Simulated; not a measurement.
# What other settings do to the phonons of NbInSe3 (model cell, started as cubic perovskite with Nb in the octahedra)

Wanted: the effect of changed and faulty phonon settings on NbInSe3 (model cell, started as cubic perovskite with Nb in the octahedra).

Program: an electronic-structure code. Level of theory: DFT PBE, scalar-relativistic, plane waves, PAW; PAW set soft_1. Results are calculated unless marked as measured.

The structure was built from a prototype and need not be the compound's stable phase.

### 1. The structure

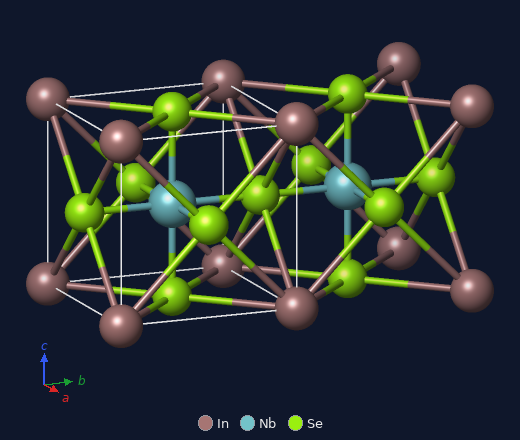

Start, viewed slightly off an axis; indium brown, niobium teal, selenium green. 1×2×1 cells are drawn. Some periodic images of atoms are drawn too.

### 2. Linear response at the zone centre

The cell comes from relaxations at this level that are not shown. The zone centre comes first: it holds the modes that light can see, as far as symmetry allows. No field response is asked, since the mesh shows no gap.

Contents of input.yaml:

```yaml
crystal:
  lattice:
    - [5.1035173521, 0.0, 0.0]
    - [0.0, 5.1035173521, 0.0]
    - [0.0, 0.0, 5.1035173521]
  atoms:
    - { symbol: In, position: [0.0, 0.0, 0.0] }
    - { symbol: Nb, position: [0.5, 0.5, 0.5] }
    - { symbol: Se, position: [0.5, 0.5, 0.0] }
    - { symbol: Se, position: [0.5, 0.0, 0.5] }
    - { symbol: Se, position: [0.0, 0.5, 0.5] }
kpoints:
  mp_grid: { grid: [8, 8, 8] }
hamiltonian:
  xc: pbe
  pseudopotentials: { kind: paw, paw: { folder: soft_1 } }
scf:
  occupations: { method: methfessel_paxton, width: 0.2 }
output:
  eigenvalues: true
phonons:
  method: dfpt
```

Command:

```sh
$ dft run input.yaml --threads 4 --pin off --max-ram 16384MiB --backend cpu --events-out ev --progress --plain --runs-dir out
```

Numbers of over 12 decimals in the logs are rounded to 6 here.

What it wrote:

```text
zone centre: on kpoints.mp_grid the ground state, and the responses unless they are solved on pairs of k-points, stand on 125 of the mesh's 512 k-points, reduced under 8 symmetry operations, with k and −k counted as one. Each operation leaves every solved displacement unchanged or reverses it
Engine: dft, aarch64-unknown-linux-gnu
Pseudopotentials: kind: paw
Pseudopotential: In, paw, valence charge 13, recommended cutoff 420 eV (normal), soft_1/In.paw
Pseudopotential: Nb, paw, valence charge 13, recommended cutoff 420 eV (normal), soft_1/Nb.paw
Pseudopotential: Se, paw, valence charge 16, recommended cutoff 420 eV (normal), soft_1/Se.paw
Functional definition: PBE
  parameter kappa = 0.804
  parameter beta = 0.066725
  exchange = pbe_x(kappa = kappa, mu = beta*pi^2/3)
  correlation = pbe_c(beta = beta)
Crystal: 5 atoms, lattice volume = 132.926 Å³
Basis set: ecut = 420 eV, 2553 PW (Γ), exchange–correlation on 72×72×72 points (8 copies of the dense FFT grid, shifted against one another)
Bands: 45, of which v1, the nominal top of the filled ones, is band 37 counted from 1 (36 counted from 0)
Symmetry: 48 space group operations
k-points: 125 of 512 (irreducible under 8 space group operations)
Non-local potential: In, projectors of the file, l = 0: 2, l = 1: 2, l = 2: 2, l = 3: 1
Non-local potential: Nb, projectors of the file, l = 0: 3, l = 1: 2, l = 2: 2, l = 3: 1
Non-local potential: Se, projectors of the file, l = 0: 2, l = 1: 2, l = 2: 3, l = 3: 1
PAW form: soft (Blöchl's): semilocal exchange-correlation on the pseudo side does not see the compensation charge
PAW one-centre angular grid: In, 590 points (default); XC on 64 Gauss nodes
PAW one-centre angular grid: Nb, 590 points (default); XC on 64 Gauss nodes
PAW one-centre angular grid: Se, 590 points (default); XC on 64 Gauss nodes
Initial density: superposition of atomic densities (chi_scale 0.1, normalization cell, long waves kept (reshape's long-wave potential 0.00 eV rms))
Initial wavefunctions: pseudopotential atomic-orbital guess
Functional: x = pbe(κ = 0.804, μ = 0.219515), c = pbe(β = 0.066725)
SCF iter   1: F=—  HF=-26559.910920 eV  |F-HF|=—  |Δ(HF+E_count)|=         —  Δρ=3.38e-2  dr2=1.31e0  ethr=3.10e-3  ⟨swp⟩=6.4  Hψ=19862  notcnv=0
preconditioner: auto → Kerker (q_TF=auto, 2.475 Å⁻¹)  [metal: Δε(μ)=0.018 eV  Ē_g=10.519 eV  σ=0.200 eV  W_gap=0.07  n_scr=32 (ndim 8)  ℏωp=19.3 eV  f_vac=0.005  D(μ)=4.81/eV (n_scr^D=32)]
SCF iter   2: F=—  HF=-26559.564173 eV  |F-HF|=—  |Δ(HF+E_count)|=   3.47e-1  S|Δr|=    0.00e0  Δρ=1.96e-2  dr2=4.26e-1  ethr=1.77e-3  ⟨swp⟩=2.0  Hψ=9621  notcnv=0  defer=180
SCF iter   3: F=—  HF=-26559.414922 eV  |F-HF|=—  |Δ(HF+E_count)|=   1.49e-1  S|Δr|=    0.00e0  Δρ=4.71e-3  dr2=3.48e-2  ethr=5.76e-4  ⟨swp⟩=2.0  Hψ=8503  notcnv=0  defer=180
SCF iter   4: F=—  HF=-26559.410703 eV  |F-HF|=—  |Δ(HF+E_count)|=   4.22e-3  S|Δr|=    0.00e0  Δρ=1.73e-3  dr2=6.67e-3  ethr=4.71e-5  ⟨swp⟩=2.0  Hψ=9970  notcnv=0  defer=180
SCF iter   5: F=—  HF=-26559.410213 eV  |F-HF|=—  |Δ(HF+E_count)|=   4.90e-4  S|Δr|=    0.00e0  Δρ=7.13e-4  dr2=1.16e-3  ethr=9.02e-6  ⟨swp⟩=2.2  Hψ=9132  notcnv=0  defer=180
SCF iter   6: F=—  HF=-26559.410600 eV  |F-HF|=—  |Δ(HF+E_count)|=   3.87e-4  S|Δr|=    0.00e0  Δρ=3.00e-4  dr2=2.86e-4  ethr=1.57e-6  ⟨swp⟩=2.1  Hψ=6788  notcnv=0  defer=180
SCF iter   7: F=—  HF=-26559.410771 eV  |F-HF|=—  |Δ(HF+E_count)|=   1.71e-4  S|Δr|=    0.00e0  Δρ=8.27e-5  dr2=1.92e-5  ethr=3.86e-7  ⟨swp⟩=2.0  Hψ=7719  notcnv=0  defer=180
SCF iter   8: F=—  HF=-26559.410782 eV  |F-HF|=—  |Δ(HF+E_count)|=   1.07e-5  S|Δr|=    0.00e0  Δρ=2.35e-5  dr2=1.59e-6  ethr=2.59e-8  ⟨swp⟩=2.2  Hψ=7843  notcnv=0  defer=180
SCF iter   9: F=—  HF=-26559.410781 eV  |F-HF|=—  |Δ(HF+E_count)|=   7.65e-7  S|Δr|=    0.00e0  Δρ=7.92e-6  dr2=1.58e-7  ethr=2.15e-9  ⟨swp⟩=2.2  Hψ=10275  notcnv=0  defer=186
SCF iter  10: F=—  HF=-26559.410781 eV  |F-HF|=—  |Δ(HF+E_count)|=   2.81e-8  S|Δr|=    0.00e0  Δρ=2.20e-6  dr2=1.38e-8  ethr=2.14e-10  ⟨swp⟩=2.0  Hψ=9969  notcnv=0  defer=186
SCF iter  11: F=—  HF=-26559.410781 eV  |F-HF|=—  |Δ(HF+E_count)|=   4.74e-9  S|Δr|=    0.00e0  Δρ=7.71e-7  dr2=1.42e-9  ethr=1.86e-11  ⟨swp⟩=2.0  Hψ=9960  notcnv=0  defer=186
SCF iter  12: F=—  HF=-26559.410781 eV  |F-HF|=—  |Δ(HF+E_count)|=  8.69e-10  S|Δr|=    0.00e0  Δρ=2.66e-7  dr2=1.49e-10  ethr=1.92e-12  ⟨swp⟩=2.0  Hψ=6610  notcnv=0  defer=186
SCF iter  13: F=-26559.410781 eV  HF=-26559.410781 eV  |F-HF|=7.28e-12  |Δ(HF+E_count)|=  1.24e-10  S|Δr|=    0.00e0  Δρ=6.22e-8  dr2=5.68e-12  ethr=1.00e-12  ⟨swp⟩=9.8  Hψ=30733  notcnv=0
SCF 1 converged in 13 iterations: F = -26559.410781 eV  dr2 = 5.68e-12
  greatest PAW one-centre occupation: 1.000 electrons in one spin orbital (limit 2), on the Se atom at site 3 (counted from 0), in its partial waves of l = 2
DFPT response loops at Γ: preconditioner auto → Kerker (q_TF=auto, 2.475 Å⁻¹) (partly filled bands, converged f_vac=0.025); β = 1.00, the filter's whole step (`scf.mixing.beta` (0.50) is not read by the response loops under this deck's `scf.mixing.preconditioner`; to damp them name `kerker` or `kerker_dos`, under which they read `scf.mixing.beta`, and type it under 1.00, their step now; both keys bind the ground state too); Broyden in place of MSR1
SCF converged after 13 iterations
Stability not checked: this state was not tested for a lower state beside it, because cold or Methfessel-Paxton smearing, or corrected tetrahedra, fill the levels in a way that the test cannot read (fill_not_monotonic; see scf.lower_state_search)
Free energy (F): -26559.410781 eV
Harris-Foulkes:  -26559.410781 eV  (|F-HF|=7.28e-12)
Internal energy: -26559.392487 eV  (E = F + TS)
E sigma→0 (E₀):  -26559.406208 eV
Entropy (-TS):   -0.018294 eV (-3.659 meV/atom)
Fermi energy:    8.182792 eV
Step filling:    the computed levels leave a gap of 0.0027 eV = 0.0 smearing widths at the electron count; against every level under it full and every level over it empty, smearing changes F+E_penalty+E_count by -10.351 meV and its σ→0 estimate by -5.778 meV
--- Per-component energies (eV) ---
  E_band       = -1388.958660
  E_kinetic    = 914.682702
  E_local      = -10500.515310  (includes V_loc(G=0)·N_el)
  E_nonlocal   = -642.994076
  E_hartree    = 5174.305009
  E_xc         = -563.763094
  E_vxc        = -560.144193  (∫ρ·V_xc dr)
  E_paw        = -13674.905741  (= ΣΔE_a)
  E_vpaw       = -948.596643  (= ΣTr[D̂ρ^β])
  E_aug_tail   = -0.001037  (compensation charges beyond the density's cutoff)
  E_ewald      = -7266.200941
  E_smearing   = -0.018294  (= −TS)
  E_closure    = -0.000000  (closes the sum)
  Σ components = -26559.410781   (vs F -26559.410781, Δ=0.00e0)
--- Band table (eV; the first three rows and the last of 125) ---
  k-point 0: bands = [... 33 lower, 7.0287, 7.4426, 7.4426, 7.4426, 7.5367, 7.5367, 7.5367, 9.2094, ... 4 higher]
  k-point 1: bands = [... 33 lower, 6.9571, 7.1076, 7.3820, 7.3820, 7.4473, 8.1460, 8.1460, 9.2126, ... 4 higher]
  k-point 2: bands = [... 33 lower, 6.7964, 7.0921, 7.4263, 7.4263, 7.4586, 8.8753, 8.8753, 9.2191, ... 4 higher]
  k-point 124: bands = [... 33 lower, 4.5712, 8.3982, 8.3982, 8.3982, 9.5002, 9.5002, 9.5002, 13.5451, ... 4 higher]
--- Phonons (Γ-DFPT): 4 representative perturbations + reference, on 125 of 512 k-points (Σ response iterations 12) ---
  k mesh reduced under 8 symmetry operations, with k and −k counted as one. Each operation leaves every solved displacement unchanged or reverses it
  ASR residual: 4.369e-5 → 0.000e0 eV/Å²; symmetrization residual: 5.717e-5 eV/Å²
  ASR residual per site (eV/Å²): 2.65e-5 4.37e-5 3.56e-5 3.56e-5 3.56e-5
  Γ frequencies (cm⁻¹): -32.66 -32.66 -32.66 0.00 0.00 0.00 46.17 46.17 46.17 54.46 54.46 54.46 198.43 198.43 198.43
  non-analytic LO–TO correction: not included (Born effective charges unavailable; polar crystals: no LO–TO splitting at Γ)
```

Elapsed: 89 s, on 4 threads of Arm Neoverse V2, shared host; peak memory 2.5 GiB.

Reading the cycles: dr2 is the Hartree energy of the density residual (eV), the measure of convergence; HF is the Harris–Foulkes estimate of the energy, which meets the free energy F at convergence.

Numbers from this step:

```
volume per atom                                         : 26.59 Å³
gap on the k-mesh                                       : 0 eV
sum-rule residual before enforcement                    : 4.37e-5 eV/Å²
point group                                             : m-3m
highest optical mode at the zone centre (no LO-TO term) : 198.4 cm⁻¹
lowest optical zone-centre mode                         : -32.66 cm⁻¹
```

Patterns of degenerate modes are one choice out of their space. Modes at Γ, with each element's share of the kinetic energy (negative means imaginary):

| mode | frequency (cm⁻¹) | symmetry | In % | Nb % | Se % |
| --- | --- | --- | --- | --- | --- |
| 1 | -32.7 | T1u | 69 | 0 | 30 |
| 2 | -32.7 | T1u | 69 | 0 | 30 |
| 3 | -32.7 | T1u | 69 | 0 | 30 |
| 4 | 0.0 | acoustic | 26 | 21 | 53 |
| 5 | 0.0 | acoustic | 26 | 21 | 53 |
| 6 | 0.0 | acoustic | 26 | 21 | 53 |
| 7 | 46.2 | T1u | 5 | 66 | 29 |
| 8 | 46.2 | T1u | 5 | 66 | 29 |
| 9 | 46.2 | T1u | 5 | 66 | 29 |
| 10 | 54.5 | T2u | 0 | 0 | 100 |
| 11 | 54.5 | T2u | 0 | 0 | 100 |
| 12 | 54.5 | T2u | 0 | 0 | 100 |
| 13 | 198.4 | T1u | 0 | 13 | 87 |
| 14 | 198.4 | T1u | 0 | 13 | 87 |
| 15 | 198.4 | T1u | 0 | 13 | 87 |

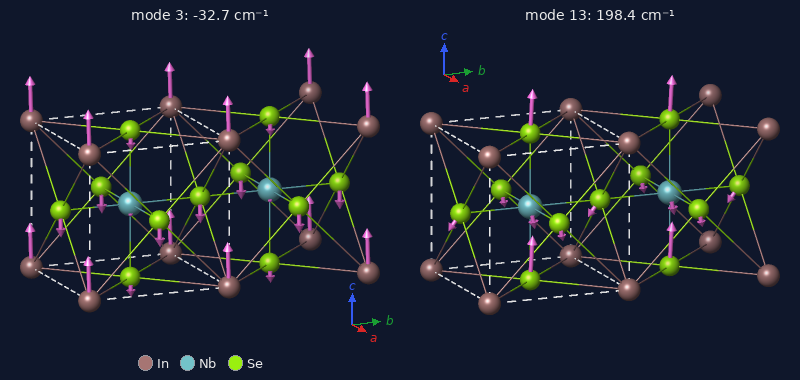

Displacement patterns of modes 3 and 13 at Γ; arrows are exaggerated. 1×2×1 cells are drawn. Some periodic images of atoms are drawn too.

Before it was imposed, the acoustic sum rule was missed by 4.4e-5 eV/Å². Small misses are needed for a sound result but don't prove that mesh and cutoff are converged. The lowest optical mode is imaginary, 32.7i cm⁻¹, so the energy falls along it.

### 3. The dispersion

Stability and thermal properties need the whole zone. Linear response on a 2×2×2 q mesh gives force constants as far as a supercell of that size would.

Changes to input.yaml since step 2:

```diff
@@ -22 +22,8 @@
   method: dfpt
+  qmesh: [2, 2, 2]
+  temperatures: { t_max: 1000, t_step: 50 }
+  qpath:
+    path:
+      - [[0.0, 0.0, 0.0], [0.0, 0.5, 0.0], [0.5, 0.5, 0.0], [0.0, 0.0, 0.0], [0.5, 0.5, 0.5], [0.0, 0.5, 0.0]]
+      - [[0.5, 0.5, 0.5], [0.5, 0.5, 0.0]]
+    npoints: 10
```

What it wrote:

```text
[...]
Crystal: 5 atoms, lattice volume = 132.926 Å³
Basis set: ecut = 420 eV, 2553 PW (Γ), exchange–correlation on 72×72×72 points (8 copies of the dense FFT grid, shifted against one another)
Bands: 45, of which v1, the nominal top of the filled ones, is band 37 counted from 1 (36 counted from 0)
Symmetry: 48 space group operations
k-points: 35 of 512
[...]
SCF iter   1: F=—  HF=-26559.910924 eV  |F-HF|=—  |Δ(HF+E_count)|=         —  Δρ=3.38e-2  dr2=1.31e0  ethr=3.10e-3  ⟨swp⟩=6.5  Hψ=5560  notcnv=0
[...]
SCF iter  13: F=-26559.410781 eV  HF=-26559.410781 eV  |F-HF|=3.64e-12  |Δ(HF+E_count)|=  1.16e-10  S|Δr|=    0.00e0  Δρ=6.24e-8  dr2=5.70e-12  ethr=1.00e-12  ⟨swp⟩=9.8  Hψ=8680  notcnv=0
SCF 1 converged in 13 iterations: F = -26559.410781 eV  dr2 = 5.70e-12
[...]
iter 1 solved again at ethr=2.06e-7 eV; its pass at ethr=3.10e-3 eV (dr2=1.53e-4 eV) is discarded
SCF iter   1: F=—  HF=-26559.410784 eV  |F-HF|=—  |Δ(HF+E_count)|=         —  Δρ=7.31e-7  dr2=9.00e-10  ethr=2.06e-7  ⟨swp⟩=3.0  Hψ=9309  notcnv=0
eigensolver tolerance schedule: the retry pair's looser diagonalisation over-reported the residual by 169418.90 of it (diagonalisation noise at an unbounded share of the residual, at the tolerance the schedule requests for it); recorded, not acted on — ethr = c·dr2/N_el stays at c = 1.0e-1
[...]
SCF iter   2: F=—  HF=-26559.410781 eV  |F-HF|=—  |Δ(HF+E_count)|=   2.71e-6  S|Δr|=    0.00e0  Δρ=9.28e-7  dr2=1.74e-9  ethr=1.22e-12  ⟨swp⟩=4.0  Hψ=4489  notcnv=0
[...]
SCF iter   5: F=-26559.410781 eV  HF=-26559.410781 eV  |F-HF|=3.64e-12  |Δ(HF+E_count)|=  1.82e-11  S|Δr|=    0.00e0  Δρ=4.01e-8  dr2=2.58e-12  ethr=1.00e-12  ⟨swp⟩=2.5  Hψ=4697  notcnv=0
SCF 2 converged in 5 iterations: F = -26559.410781 eV  dr2 = 2.58e-12
phonons: the bands overlap, so this run is a metal and interpolates without the dipole-dipole term. If the crystal is really an insulator or semiconductor, its LO-TO splitting is missing
NSCF: frozen V_eff on 35 k-points
[...]
DFPT response loops at q = (0, 0, 0) (fractional): preconditioner auto → Kerker (q_TF=auto, 2.475 Å⁻¹) (partly filled bands, converged f_vac=0.025); β = 1.00, the filter's whole step (`scf.mixing.beta` (0.50) is not read by the response loops under this deck's `scf.mixing.preconditioner`; to damp them name `kerker` or `kerker_dos`, under which they read `scf.mixing.beta`, and type it under 1.00, their step now; both keys bind the ground state too); Broyden in place of MSR1
[...]
SCF converged after 13 iterations
[...]
Free energy (F): -26559.410781 eV
[...]
Internal energy: -26559.392487 eV  (E = F + TS)
E sigma→0 (E₀):  -26559.406208 eV
Entropy (-TS):   -0.018294 eV (-3.659 meV/atom)
Fermi energy:    8.182792 eV
[...]
--- Band table (eV; the first three rows and the last of 35) ---
  k-point 0: bands = [... 33 lower, 7.0287, 7.4426, 7.4426, 7.4426, 7.5367, 7.5367, 7.5367, 9.2094, ... 4 higher]
  k-point 1: bands = [... 33 lower, 6.9571, 7.1076, 7.3820, 7.3820, 7.4473, 8.1460, 8.1460, 9.2126, ... 4 higher]
  k-point 2: bands = [... 33 lower, 6.7964, 7.0921, 7.4263, 7.4263, 7.4586, 8.8753, 8.8753, 9.2191, ... 4 higher]
  k-point 34: bands = [... 33 lower, 4.5712, 8.3982, 8.3982, 8.3982, 9.5002, 9.5002, 9.5002, 13.5451, ... 4 higher]
--- Phonons (Γ-DFPT): 4 representative perturbations + reference (Σ response iterations 12) ---
  ASR residual: 4.634e-5 → 0.000e0 eV/Å²; symmetrization residual: 5.974e-5 eV/Å²
  ASR residual per site (eV/Å²): 3.42e-5 4.63e-5 3.21e-5 3.21e-5 3.21e-5
[...]
--- Phonons (arbitrary-q DFPT): 4 irreducible q on the 2×2×2 mesh ---
  q = [0.0000, 0.0000, 0.0000] (star 1, of the zone-centre solve; hermiticity 1.38e-5, symmetrization 9.20e-12): -32.66 -32.66 -32.66 0.00 0.00 0.00 46.17 46.17 46.17 54.46 54.46 54.46 198.43 198.43 198.43
  q = [0.0000, 0.0000, -0.5000] (star 3, 9 solved perturbations in 975 linear systems a pass and spin channel, the states on 125 of 512 k-point pairs; hermiticity 4.81e-6, symmetrization 1.55e-9): -22.69 -22.69 -19.59 -19.59 6.16 41.03 41.03 64.01 78.20 78.20 78.28 173.81 193.03 193.03 231.15
[...]
sum rule: each row above includes the acoustic sum rule's correction from the zone centre's row sums; it moved no ω² by more than (0.37 cm⁻¹)²
  mesh force constants: q→R imaginary residual 5.48e-18; ASR residual 4.634e-5 → 0.000e0 eV/Å²; symmetrization residual 5.329e-15 eV/Å²
  interpolated dispersion: 62 rows × 15 modes
  density of states and harmonic sums: on the 12×12×12 q-mesh, interpolated from the force constants of a 2×2×2 supercell (no non-analytic term)
  largest difference from the sums on the solved wave vectors: F 9.56e-2 eV, S 1.44e-4 and C_V 5.03e-5 eV/K
  zero-point energy: 0.072830 eV/cell   skipped modes (ω ≤ 0): 402, of them read as no rigid motion or as one in doubt: 399 (4.561e0 modes/cell left out, lowest -138.62 cm⁻¹)   left out of the sums: 3.04e-1 of the cell's modes: C_V's classical limit lies that fraction below 3 k_B per atom; for a crystal, a wire or a layer, F and S can be off by more, and a phonons.interpolated_qmesh denser along its periods is the remedy for the sampling
```

Elapsed: 7.2 min, on 4 threads; peak memory 2.1 GiB.

This step gave:

```yaml
sum_rule_residual_before_enforcement: 4.63e-5 eV/Å²
lowest_frequency_on_the_path: -138.6 cm⁻¹
highest_frequency_on_the_path_or_at_a_solved_wavevector: 270.4 cm⁻¹
lowest_mode_on_the_q_mesh_acoustic_modes_at_gamma_apart: -138.6 cm⁻¹
```

Frequencies (cm⁻¹) solved at each irreducible wavevector; negative means imaginary. Frequencies by wavevector, by row:

| q in reciprocal lattice units | star | mode 1 | mode 2 | mode 3 | mode 4 | mode 13 | mode 14 | mode 15 |
| --- | --- | --- | --- | --- | --- | --- | --- | --- |
| 0 0 0 | 1 | -32.7 | -32.7 | -32.7 | 0 | 198.4 | 198.4 | 198.4 |
| 0 0 -0.5 | 3 | -22.7 | -22.7 | -19.6 | -19.6 | 193 | 193 | 231.2 |
| 0 -0.5 -0.5 | 3 | -61.8 | -47.1 | -28.3 | -28.3 | 174.8 | 184.4 | 251.8 |
| -0.5 -0.5 -0.5 | 1 | -138.6 | -138.6 | -61.4 | -61.4 | 173.3 | 173.3 | 270.3 |

Symmetry leaves 4 wavevectors to solve. The lowest mode among them, the acoustic zeros apart, lies at q = (-0.5, -0.5, -0.5) and is imaginary, 138.6i cm⁻¹, so the energy falls along it.

[end of part 1 of 2]

[Logs are printed without paths, hosts, clocks, repeated set-up lines and the standing remarks that a program may print on its own settings, such as how far it seeks lower states.]

[Hosts, paths, dates, database ids (printed as entryN), source tags and the programs' standing remarks are cut or masked in the printed files.]
